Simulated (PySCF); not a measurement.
# C6H10N2: runs on many settings, part 2 of 2

PySCF 2.14.0. Atoms count from 0.

### 5 Indirect couplings: HF/3-21G

Job settings and geometry (Å):

```
{"job": {"kind": "j", "xc": "HF", "basis": "3-21G"}, "charge": 0, "multiplicity": 1}
C      1.871687     1.092426     0.602216
C      1.759533    -0.159601    -0.257373
C      0.665618    -1.101113     0.261039
N     -0.647076    -0.552921     0.059960
C     -1.397107    -0.619931    -1.057700
C     -2.550115     0.087899    -0.810170
C     -2.395469     0.555118     0.501101
N     -1.242964     0.161305     1.008038
H      0.906442     1.586605     0.677302
H      2.199494     0.834244     1.606435
H      2.587912     1.788065     0.172342
H      2.710137    -0.695991    -0.258432
H      1.528457     0.118260    -1.288432
H      0.723019    -2.064371    -0.254033
H      0.791741    -1.257897     1.334638
H     -1.071823    -1.160036    -1.924270
H     -3.379370     0.243193    -1.468940
H     -3.068875     1.151063     1.084623
```

Method: HF/3-21G indirect spin-spin coupling, non-relativistic, gas phase.

Output:

```text
final grid: 142952 points
cycle   1  E = -339.8859879642  dE =  2.327e+00  |g| = 5.311e-01  |ddm| = 4.183e+00
cycle   2  E = -339.9643933531  dE = -7.841e-02  |g| = 2.767e-01  |ddm| = 1.005e+00
cycle   3  E = -339.9798388533  dE = -1.545e-02  |g| = 7.497e-02  |ddm| = 3.337e-01
cycle   4  E = -339.9816765319  dE = -1.838e-03  |g| = 1.735e-02  |ddm| = 1.394e-01
cycle   5  E = -339.9817955565  dE = -1.190e-04  |g| = 6.301e-03  |ddm| = 2.879e-02
cycle   6  E = -339.9818231544  dE = -2.760e-05  |g| = 2.920e-03  |ddm| = 1.540e-02
cycle   7  E = -339.9818313460  dE = -8.192e-06  |g| = 1.448e-03  |ddm| = 8.141e-03
cycle   8  E = -339.9818329721  dE = -1.626e-06  |g| = 3.509e-04  |ddm| = 4.342e-03
cycle   9  E = -339.9818330534  dE = -8.131e-08  |g| = 1.137e-04  |ddm| = 8.644e-04
cycle  10  E = -339.9818330611  dE = -7.771e-09  |g| = 3.289e-05  |ddm| = 2.699e-04
cycle  11  E = -339.9818330621  dE = -9.823e-10  |g| = 1.216e-05  |ddm| = 1.051e-04
converged SCF energy = -339.9818330621

Indirect spin-spin couplings (Hz)
  i      j    bonds     total        FC       PSO       DSO        SD
  0 C    1 C    1     46.649    46.512    -0.058     0.195         -
  0 C    2 C    2     -5.743    -5.705    -0.065     0.027         -
  0 C    3 N    3     -0.456    -0.459     0.009    -0.017     0.011
  0 C    4 C    4     -0.464    -0.447     0.014    -0.031         -
  0 C    5 C    5      0.307     0.338     0.006    -0.037         -
  0 C    6 C    5     -0.314    -0.297     0.010    -0.027         -
  0 C    7 N    4     -0.539    -0.546     0.002    -0.018     0.024
  0 C    8 H    1    127.167   125.326     1.010     0.831         -
  0 C    9 H    1    122.537   120.560     1.189     0.788         -
  0 C   10 H    1    120.989   119.009     1.229     0.751         -
  0 C   11 H    2    -10.825   -10.774     0.118    -0.170         -
  0 C   12 H    2    -10.251   -10.248     0.128    -0.132         -
  0 C   13 H    3      7.134     7.373     0.169    -0.408         -
  0 C   14 H    3      4.123     3.997     0.011     0.115         -
  0 C   16 H    6     -0.243    -0.111     0.067    -0.199         -
  1 C    2 C    1     49.249    49.174    -0.168     0.243         -
  1 C    3 N    2      2.508     2.433     0.049    -0.029     0.055
  1 C    4 C    3      4.829     4.843    -0.014    -0.001         -
  1 C    5 C    4     -3.921    -3.879     0.006    -0.049         -
  1 C    6 C    4      4.714     4.754     0.016    -0.057         -
  1 C    7 N    3      2.236     2.205     0.012     0.003     0.015
  1 C    8 H    2    -11.460   -11.499     0.110    -0.072         -
  1 C    9 H    2    -10.428   -10.416     0.110    -0.122         -
  1 C   10 H    2     -9.990    -9.983     0.137    -0.144         -
  1 C   11 H    1    126.388   124.327     1.095     0.966         -
  1 C   12 H    1    129.013   126.958     1.033     1.022         -
  1 C   13 H    2     -8.662    -8.650     0.046    -0.058         -
  1 C   14 H    2    -10.224   -10.276     0.089    -0.037         -
  1 C   15 H    4     -2.203    -2.215    -0.021     0.032         -
  1 C   16 H    5      1.077     1.229     0.079    -0.230         -
  1 C   17 H    5     -2.318    -2.155     0.091    -0.255         -
  2 C    3 N    1    -22.077   -21.673     0.131    -0.144    -0.392
  2 C    4 C    2     -4.463    -4.170    -0.271    -0.022         -
  2 C    5 C    3      4.473     4.582    -0.014    -0.095         -
  2 C    6 C    3     -1.257    -1.106    -0.047    -0.104         -
  2 C    7 N    2     -4.059    -4.224     0.211    -0.001    -0.045
  2 C    8 H    3      3.444     3.391    -0.066     0.120         -
  2 C    9 H    3      2.473     2.444    -0.044     0.073         -
  2 C   10 H    3      9.370     9.604     0.137    -0.371         -
  2 C   11 H    2     -8.211    -8.279     0.078    -0.010         -
  2 C   12 H    2    -11.848   -11.898     0.040     0.010         -
  2 C   13 H    1    133.743   132.015     0.616     1.112         -
  2 C   14 H    1    138.509   136.895     0.479     1.135         -
  2 C   15 H    3      3.194     3.225    -0.067     0.036         -
  2 C   16 H    4     -1.091    -0.818     0.114    -0.387         -
  2 C   17 H    4      1.534     1.828     0.109    -0.402         -
  3 N    4 C    1    -32.924   -34.196     3.350    -0.147    -1.932
  3 N    5 C    2      7.868     7.088    -0.117    -0.015     0.911
  3 N    6 C    2    -11.725    -9.817     0.144    -0.013    -2.039
  3 N    7 N    1    -12.682    -8.626    -2.715     0.066    -1.408
  3 N    8 H    4      0.202     0.236     0.045    -0.176     0.097
  3 N    9 H    4      0.194     0.176    -0.003     0.013     0.008
  3 N   10 H    4      0.557     0.500    -0.036     0.074     0.019
  3 N   11 H    3     -4.976    -5.060    -0.021     0.119    -0.014
  3 N   12 H    3     -2.074    -2.009     0.019    -0.116     0.031
  3 N   13 H    2      4.698     4.777     0.000    -0.063    -0.017
  3 N   14 H    2      6.145     6.264     0.014    -0.076    -0.057
  3 N   15 H    2      6.428     5.667     0.605     0.062     0.095
  3 N   16 H    3     -6.659    -6.837    -0.042     0.208     0.011
  3 N   17 H    3     -1.551    -1.869     0.038     0.233     0.046
  4 C    5 C    1    194.154   199.343    -5.460     0.270         -
  4 C    6 C    2   -139.183  -139.132    -0.072     0.020         -
  4 C    7 N    2    -79.350   -68.267     1.087     0.008   -12.178
  4 C    8 H    5      0.554     0.559    -0.005     0.000         -
  4 C    9 H    5     -0.243    -0.075     0.093    -0.261         -
  4 C   10 H    5      1.040     1.147     0.074    -0.181         -
  4 C   11 H    4      1.308     1.484     0.067    -0.243         -
  4 C   13 H    3      3.480     3.630    -0.257     0.107         -
  4 C   14 H    3      5.899     6.308     0.060    -0.469         -
  4 C   15 H    1    204.780   203.553     0.066     1.160         -
  4 C   16 H    2    -51.013   -49.674    -0.963    -0.377         -
  4 C   17 H    3     57.673    58.262    -0.001    -0.588         -
  5 C    6 C    1    189.905   193.946    -4.309     0.268         -
  5 C    7 N    2     77.814    68.635     0.283     0.005     8.892
  5 C    8 H    6     -0.593    -0.543    -0.037    -0.014         -
  5 C   10 H    6     -1.174    -1.052     0.057    -0.179         -
  5 C   11 H    5     -1.770    -1.579     0.103    -0.294         -
  5 C   12 H    5     -0.333    -0.270     0.006    -0.070         -
  5 C   13 H    4     -1.577    -1.343     0.067    -0.301         -
  5 C   14 H    4     -1.781    -1.458     0.063    -0.385         -
  5 C   15 H    2    -60.494   -59.264    -0.798    -0.433         -
  5 C   16 H    1    187.516   186.075     0.427     1.015         -
  5 C   17 H    2    -53.056   -52.041    -0.612    -0.402         -
  6 C    7 N    1    -97.303   -90.375     5.620    -0.117   -12.431
  6 C    8 H    6      0.795     0.662     0.017     0.116         -
  6 C    9 H    6     -0.260    -0.166     0.078    -0.172         -
  6 C   10 H    6      1.103     1.210     0.078    -0.185         -
  6 C   11 H    5      1.904     2.110     0.122    -0.327         -
  6 C   12 H    5      0.181     0.337     0.010    -0.166         -
  6 C   13 H    4      1.288     1.616     0.074    -0.402         -
  6 C   14 H    4      1.237     1.469     0.100    -0.332         -
  6 C   15 H    3     66.493    67.073     0.003    -0.584         -
  6 C   16 H    2    -52.869   -51.752    -0.752    -0.365         -
  6 C   17 H    1    210.132   209.024     0.012     1.095         -
  7 N    8 H    5      0.654     0.360    -0.024    -0.234     0.552
  7 N   10 H    5      0.574     0.490    -0.049     0.062     0.071
  7 N   11 H    4      0.791     0.711    -0.028     0.122    -0.014
  7 N   12 H    4      0.357     0.267     0.010     0.059     0.021
  7 N   13 H    3     -1.875    -2.136     0.096     0.175    -0.010
  7 N   14 H    3     -0.704    -0.586     0.180    -0.106    -0.192
  7 N   15 H    3     32.259    31.256     0.300     0.255     0.448
  7 N   16 H    3    -25.504   -25.848     0.110     0.236    -0.003
  7 N   17 H    2     26.888    25.346     1.161     0.119     0.262
  8 H    9 H    2    -26.278   -25.046     0.803    -2.035         -
  8 H   10 H    2    -26.241   -24.896     0.881    -2.226         -
  8 H   11 H    3     12.835    14.514     0.948    -2.627         -
  8 H   12 H    3      4.086     4.383    -0.005    -0.292         -
  8 H   13 H    4     -1.956    -0.975     0.648    -1.629         -
  8 H   14 H    4     -0.648    -0.659    -0.104     0.114         -
  8 H   15 H    6     -0.659    -0.249     0.191    -0.601         -
  8 H   16 H    7     -0.214     0.192     0.162    -0.567         -
  8 H   17 H    7     -0.264    -0.257    -0.053     0.046         -
  9 H   10 H    2    -25.586   -24.171     0.961    -2.376         -
  9 H   11 H    3      5.536     5.798     0.012    -0.274         -
  9 H   12 H    3     12.115    13.797     0.957    -2.639         -
  9 H   13 H    4     -1.601    -0.839     0.517    -1.279         -
  9 H   15 H    6     -0.570     0.061     0.428    -1.059         -
  9 H   16 H    7     -0.676    -0.060     0.344    -0.960         -
  9 H   17 H    7     -0.315     0.068     0.187    -0.570         -
 10 H   11 H    3      3.622     4.053     0.138    -0.569         -
 10 H   12 H    3      4.959     5.167    -0.031    -0.177         -
 10 H   13 H    4     -0.181     0.721     0.723    -1.625         -
 10 H   14 H    4     -1.640    -0.785     0.585    -1.440         -
 10 H   15 H    6     -0.932    -0.511     0.280    -0.701         -
 10 H   17 H    7     -0.962    -0.503     0.251    -0.710         -
 11 H   12 H    2    -25.903   -24.910     0.856    -1.848         -
 11 H   13 H    3      4.655     4.588    -0.104     0.171         -
 11 H   14 H    3      2.457     2.743     0.149    -0.434         -
 11 H   15 H    5     -1.070    -0.764     0.221    -0.528         -
 11 H   17 H    6     -1.434    -0.706     0.435    -1.163         -
 12 H   13 H    3      3.420     3.632     0.120    -0.332         -
 12 H   14 H    3     11.026    12.588     0.977    -2.539         -
 12 H   15 H    5      0.658    -0.067    -0.532     1.257         -
 12 H   16 H    6     -0.213     0.162     0.152    -0.527         -
 12 H   17 H    6     -0.740    -0.095     0.299    -0.944         -
 13 H   14 H    2    -26.201   -25.233     0.735    -1.704         -
 13 H   15 H    4     -0.606    -1.282    -0.590     1.265         -
 13 H   16 H    5     -0.469     0.300     0.387    -1.155         -
 13 H   17 H    5     -1.384    -0.349     0.518    -1.552         -
 14 H   15 H    4     -2.407    -1.362     0.590    -1.635         -
 14 H   16 H    5     -0.187     0.817     0.501    -1.505         -
 14 H   17 H    5     -1.549    -0.775     0.340    -1.114         -
 15 H   16 H    3     24.652    25.504     0.215    -1.067         -
 15 H   17 H    4    -26.111   -24.535     0.682    -2.258         -
 16 H   17 H    3     21.938    22.709     0.269    -1.041         -
```

It took 6.4 s on 1 thread of Arm Neoverse V2, shared host.

It converged, yet the result is unsound: the reference is near a triplet instability, so Fermi-contact and spin-dipole terms are unreliable. Its HOMO lies at -9.23 eV, against -7.07 eV in step 2 (PBE0/pcSseg-1), a different level, so the two don't compare directly.

### 6 Ultraviolet spectrum: wB97X/def2-SVP

The job, as its differences from that of step 5:

```diff
@@ -1,2 +1,2 @@
-{"job": {"kind": "j", "xc": "HF", "basis": "3-21G"}, "charge": 0, "multiplicity": 1}
+{"job": {"kind": "uv", "xc": "wB97X", "basis": "def2-SVP", "nstates": 12, "ntriplets": 2, "tda": false}, "charge": 0, "multiplicity": 1}
 C      1.871687     1.092426     0.602216
```

With the program's defaults for keys left out, this is: TDDFT wB97X/def2-SVP, vertical, gas phase, core orbitals frozen in the response.

Output:

```text
coarse grid: 14840 points
cycle   1  E = -343.7072547477  dE =  1.745e+00  |g| = 4.123e-01  |ddm| = 4.404e+00
cycle   2  E = -343.7233642303  dE = -1.611e-02  |g| = 3.894e-01  |ddm| = 7.894e-01
cycle   3  E = -343.7537699789  dE = -3.041e-02  |g| = 5.671e-02  |ddm| = 3.583e-01
cycle   4  E = -343.7545913731  dE = -8.214e-04  |g| = 1.931e-02  |ddm| = 9.589e-02
cycle   5  E = -343.7546864282  dE = -9.506e-05  |g| = 5.720e-03  |ddm| = 2.694e-02
cycle   6  E = -343.7546962095  dE = -9.781e-06  |g| = 1.879e-03  |ddm| = 1.025e-02
final grid: 142952 points
cycle   7  E = -343.8068155294  dE = -7.066e-05  |g| = 5.757e-03  |ddm| = 2.839e-02
cycle   8  E = -343.8068141017  dE =  1.428e-06  |g| = 6.614e-03  |ddm| = 1.057e-02
cycle   9  E = -343.8068233982  dE = -9.296e-06  |g| = 3.825e-04  |ddm| = 5.205e-03
cycle  10  E = -343.8068234591  dE = -6.093e-08  |g| = 1.975e-04  |ddm| = 9.950e-04
cycle  11  E = -343.8068234707  dE = -1.154e-08  |g| = 4.570e-05  |ddm| = 2.679e-04
cycle  12  E = -343.8068234725  dE = -1.787e-09  |g| = 1.717e-05  |ddm| = 1.366e-04
cycle  13  E = -343.8068234727  dE = -2.476e-10  |g| = 6.031e-06  |ddm| = 5.361e-05
converged SCF energy = -343.8068234727

Static polarisability (au): isotropic 71.111, principal 52.928 71.824 88.580

Singlet excitations
state   eV       nm        f      main configurations
  1   6.9458    178.5   0.14248   H->L 0.59, H-1->L 0.24
  2   7.0823    175.1   0.00975   H-2->L 0.85
  3   7.2393    171.3   0.06539   H-1->L 0.60, H->L 0.27
  4   8.6982    142.5   0.17087   H-1->L+2 0.64, H->L+2 0.21
  5   8.7447    141.8   0.38209   H->L+2 0.55, H-1->L+2 0.14, H->L+1 0.10
  6   8.7940    141.0   0.07910   H->L+1 0.30, H->L+3 0.22, H-1->L+1 0.16
  7   8.9417    138.7   0.00361   H-2->L+2 0.85
  8   8.9964    137.8   0.05347   H-1->L+1 0.56, H->L+1 0.12, H-1->L+3 0.09
  9   9.5567    129.7   0.00229   H->L+4 0.29, H->L+1 0.26, H->L+6 0.12
 10   9.8106    126.4   0.00042   H-1->L+3 0.33, H-1->L+4 0.25, H-1->L+1 0.13
 11   9.9229    124.9   0.01604   H-1->L+4 0.39, H-1->L+3 0.28, H-1->L+8 0.14
 12  10.0651    123.2   0.00493   H->L+3 0.25, H->L+4 0.24, H-6->L 0.10

Triplet excitations (Tamm-Dancoff, eV): 4.8852 5.4242
```

Wall time 29 s (1 thread of Arm Neoverse V2, shared host); peak memory 0.81 GiB.

This run: HOMO -9.31 eV, LUMO 2.88 eV; lowest singlet 6.95 eV.

### 7 Side by side: electronic excitations

Excitations and ground-state properties, with basis size and wall time:

```csv
run,lowest singlet (eV),brightest (eV),f,gap (eV),α (Å³),μ (D),functions,time
PBE0/def2-SVPD,6.50,6.50,0.124,7.47,12.21,2.26,240,40 s
wB97X/def2-SVP,6.95,8.74,0.382,12.19,10.54,2.25,162,29 s
```

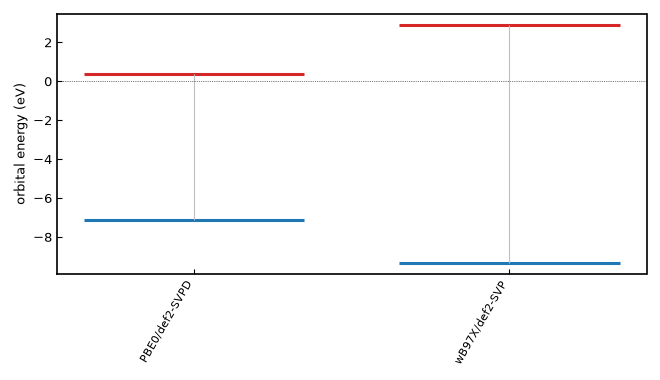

HOMO (blue) and LUMO (red) run by run.

### 8 Results

This closing draws on all 2 parts.

```
                                                              quantity                                            value
                                ¹³C shifts against TMS (PBE0/pcSseg-1)        141.9, 131.1, 112.4, 55.7, 31.7, 14.2 ppm
¹H shifts against TMS (PBE0/pcSseg-1, means over atoms taken as alike)           7.54, 7.36, 6.48, 4.18, 1.59, 1.09 ppm
                                ¹⁵N shifts against NH3 (PBE0/pcSseg-1)                                 350.3, 240.6 ppm
                                 surface potential, least and greatest                               -1.74 V and 1.17 V
                                       lowest singlet (PBE0/def2-SVPD)                      6.50 eV (191 nm), f = 0.124
                                                        lowest triplet                                          4.74 eV
                                           range of the lowest singlet                                  6.50 to 6.95 eV
                                         property runs in this session  5, of which 0 failed and 1 gave unsound results
```

Single values in the summary come from the first run of each kind that ended normally (PBE0/pcSseg-1; PBE0/def2-SVPD), which need not be the best level. At PBE0/pcSseg-1: Shielding is most anisotropic at N7 (span 464 ppm, paramagnetic term -405 ppm). NICS(1)zz of -32 ppm above the planar ring from N3 marks a diatropic (aromatic) ring current. The first singlet state (HOMO→LUMO 0.64, HOMO−1→LUMO 0.24) lies at 6.50 eV and is bright. The lowest triplet lies 1.76 eV below the lowest singlet (triplets in Tamm-Dancoff, singlets in full TDDFT). The lowest singlet runs from 6.50 eV (PBE0/def2-SVPD) to 6.95 eV (wB97X/def2-SVP), while the orbital gap spans 7.47 to 12.19 eV. The lowest state need not be the same one in every run. The runs solved for a few states only, so the brightest column depends on that window.
